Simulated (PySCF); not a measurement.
## Electronic structure of C₂H₅ClOSi (SMILES C=CO[SiH2]Cl) in real space

```xyz
10

C    -1.7510    0.1049    0.2357
C    -0.9108    0.4879   -0.7072
O     0.4139    0.2551   -0.7371
Si    1.5749   -0.4242    0.1627
Cl    2.7558    1.0512    0.8402
H    -1.4223   -0.4436    1.1002
H    -2.7960    0.3379    0.1633
H    -1.2354    1.0421   -1.5806
H     1.0886   -1.1771    1.3116
H     2.2911   -1.2296   -0.8114
```

Geometry: GFN2-xTB, NEB image 0 of 0 to 8.

Theory: PySCF 2.14.0, PBE0/pcSseg-1, SCF density, gas phase, non-relativistic.

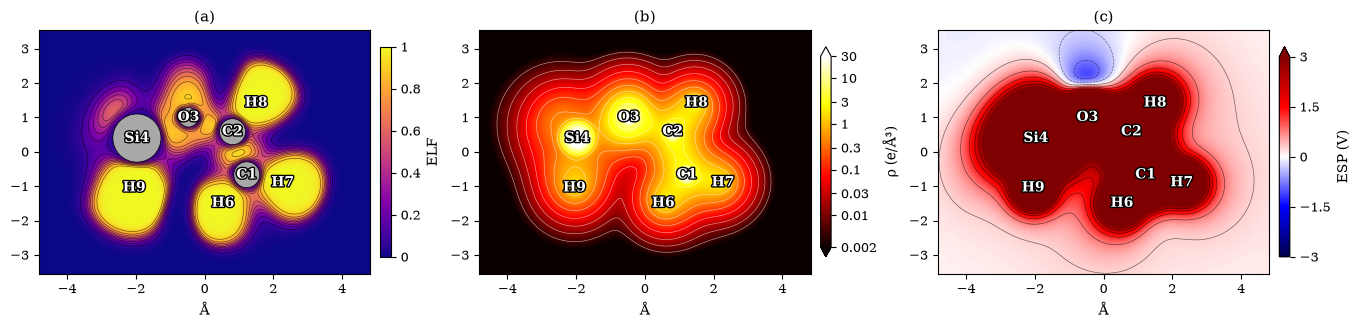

Figure 1. (a) electron localisation function; (b) total electron density; (c) electrostatic potential on the plane of atoms C2, C1 and H6. Grey discs cover the atomic cores in the ELF map.

Question: Interpret the plot.

Answer: Atoms in the plane: C, O, Si and H. C–C (1.32 Å): ρ at the midpoint is about 2.4 e/Å³; the ELF peaks at about 0.90 between the atoms: a multiple bond. C–O (1.35 Å): the density is about 2.3 e/Å³ at the midpoint, with its minimum of 1.9 e/Å³ about 0.5 Å from C; the ELF peaks at about 0.90 between the atoms (a polar covalent bond). Si–O (1.62 Å): ρ is about 1.1 e/Å³ halfway; the ELF peaks at about 0.85 between the atoms: a short, strongly polar bond. C–H (1.07 Å): ρ is about 2 e/Å³ halfway; the ELF climbs to about 1 towards the hydrogen, as it does in any bond to H: a covalent bond by its length. Si–H (1.46 Å): ρ is about 0.85 e/Å³ halfway; the ELF climbs to about 1 towards the hydrogen. The ELF also peaks beside O3, away from the bonds: lone-pair regions. In this plane, outside the dense part of the molecule, the potential is most negative (−1.1 V) near O3.

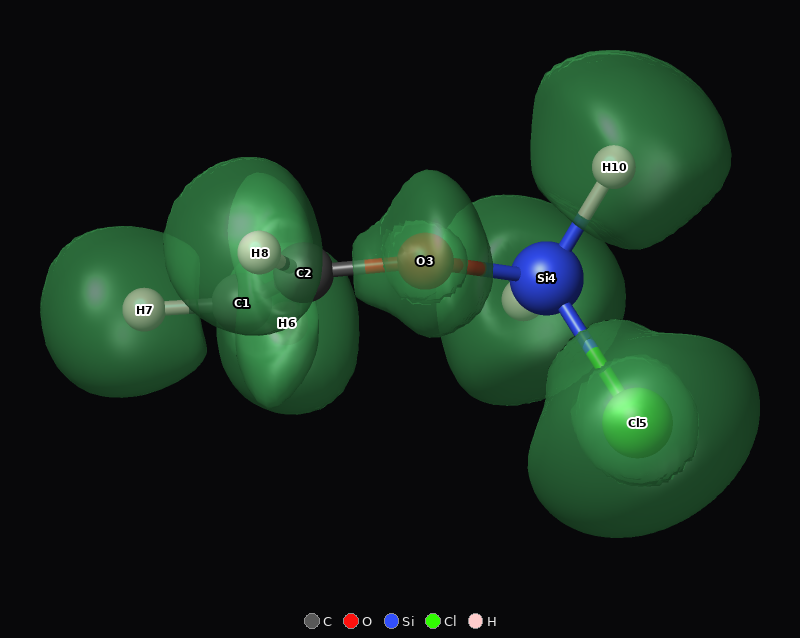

Figure 2. Isosurface of the electron localisation function at 0.75 (green), seen from one side. Only the valence region is drawn (cores and ρ < 0.01 e/Å³ removed).

Question: Where are the electrons localised?

Answer: The ELF exceeds this value in one region between bonded C–C atoms (shared pairs), five regions around hydrogen nuclei, one region on Cl in which the atom's valence shell and bonds are merged and one region on O in which the atom's valence shell and bonds are merged.

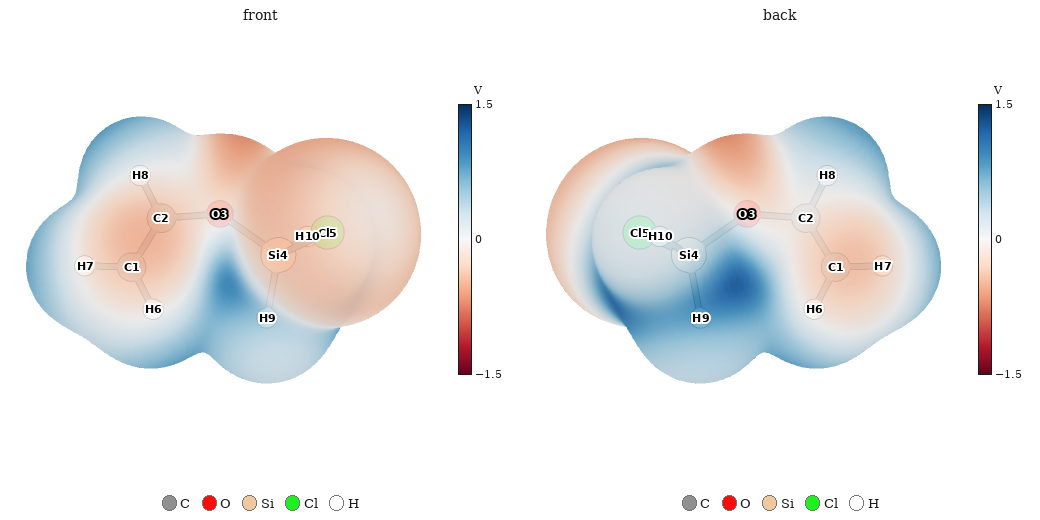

Figure 3. The electrostatic potential painted on the density surface at 0.001 e/bohr³, seen from the front and from behind; the colour scale runs from red (negative) to blue (positive).

Question: Describe the electrostatic potential map.

Answer: The most negative region (about −0.6 V, or −14 kcal/mol for a unit charge) lies over O3, the most positive (about +1.2 V, or +28 kcal/mol for a unit charge) over Si4.

Question: How polar is the molecule by this calculation?

Answer: Its dipole moment is 1.52 D.

Cost: the PBE0/pcSseg-1 NMR shielding run behind this (10 atoms in its input) took 9.6 s of wall time on one thread of Arm Neoverse V2, with a peak memory of 0.59 GiB. The host was shared, so the time is rough.
